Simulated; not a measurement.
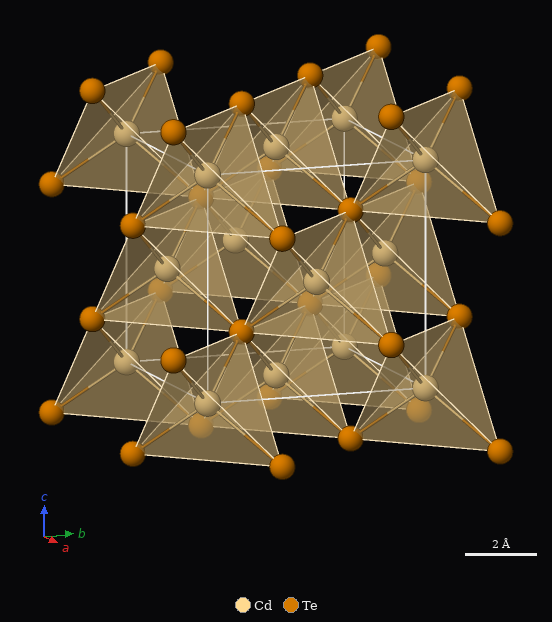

The structure (polyhedral view of the cell 4 times as large as that of the calculation, set on its symmetry axes, seen slightly off an axis; polyhedra are completed across the faces of the cell). An atom can appear more than once, as a periodic image.

## Run report: CdTe, single-point calculation

System: CdTe (F-43m, 2 atoms in the cell).
Method: DFT, PBE, plane waves, PAW, spin-orbit coupling, Ueff = 30 eV on Cd f.

The structure was built on a prototype by a generator; it need not be a known phase.

The input:
```yaml
crystal:
  lattice:
    - [0.0, 3.3094743502, 3.3094743502]
    - [3.3094743502, 0.0, 3.3094743502]
    - [3.3094743502, 3.3094743502, 0.0]
  atoms:
    - { symbol: Cd, position: [0.0, 0.0, 0.0] }
    - { symbol: Te, position: [0.25, 0.25, 0.25] }
basis:
  ecutwfc: 420
  ecutrho_ratio: 4
kpoints:
  mp_grid: { grid: [10, 10, 10] }
hamiltonian:
  xc: pbe
  hubbard: { sites: [{ species: Cd, l: f, u_eff: 30.0 }] }
scf:
  occupations: { method: gaussian, width: 0.05 }
  max_iter: 50
output:
  forces: true
  stress: true
magnetization:
  noncollinear: true
  spin_orbit: true
```

Command:
```bash
dft run input.yaml --threads 4 --pin off --max-ram 7168MiB --backend cpu --events-out ev --progress --plain --runs-dir out
```

Log:
```
Error: inconsistent input (hamiltonian.hubbard.sites[].l, hamiltonian.hubbard.sites[].shell): the file of Cd doesn't list 4f, and it can't be added: PBE doesn't bind the shell 4f of the free atom, whose level lies at +1.10 eV. Type an atom or ion with it (hamiltonian.pseudopotentials.projection_atoms), take another file or name another shell
```

What the run reported:

| quantity | value |
| --- | --- |
| outcome | refused by the program |
| space group (tolerance 0.01 Å) | F-43m (216) |
| hardware | 4 threads of Arm Neoverse V1, 24 GiB of memory available, shared host |

Diagnosis:

This input holds a deliberate fault: a U on a shell that isn't there (`hamiltonian.hubbard`). The program refused the input: “inconsistent input (hamiltonian.hubbard.sites[].l, hamiltonian.hubbard.sites[].shell): the file of Cd doesn't list 4f, and it can't be added: PBE doesn't bind the shell 4f of the free atom, whose level lies at +1.10 eV …”

Run time: the run behind this (2 atoms in its input) lasted 0.15 s of wall time on 4 threads of Arm Neoverse V1. The machine was shared with other jobs. The program was a development build.
